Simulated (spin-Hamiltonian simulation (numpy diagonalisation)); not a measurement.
# Muon spin polarisation beside ³¹P nuclei

Without an applied field, a muon's spin precesses in the fields of nearby nuclear moments. The curve is computed for a muon at rest with two ³¹P nuclei 1.52 Å away that it sees at an angle of 139°, averaged over a powder.

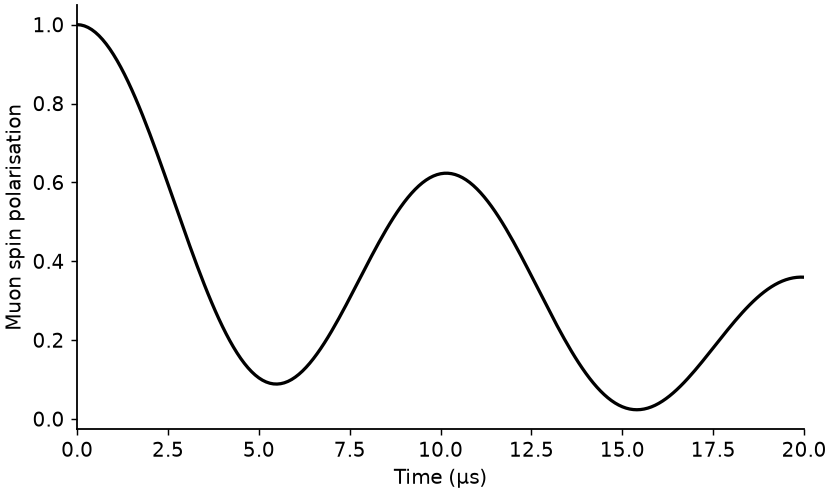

The polarisation first falls to 0.09 at 5.5 µs. The beat pattern contains several frequencies, the strongest near 0.10 and 0.08 MHz. They scale with the dipolar frequency (μ₀/4π) h γ_μ γ_n / r³, 0.044 MHz for the ³¹P nuclei, and so with 1/r³: the signal measures the distance to them.
